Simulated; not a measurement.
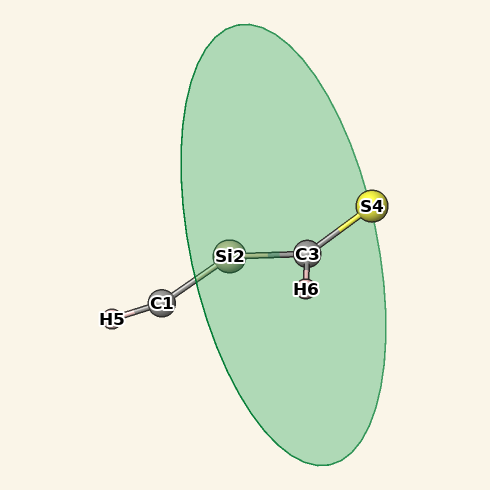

A disc through the centre of mass is drawn in. Atoms fade into the background with distance from the viewer. The geometry was computed by an optimisation with PBE0-D4/def2-TZVP. No frequency run is at hand to confirm it as a minimum.

Is the plane of the disc a mirror plane of the structure?

Answer. No. The point group is Cs, with 1 mirror plane, and this plane isn't one of its mirror planes.

Timing: the PBE0-D4/def2-TZVP run behind this (6 atoms in its input) took 26 s (wall time) on 2 threads of Arm Neoverse V2. The host was shared, so the time is rough. The program was a development build.
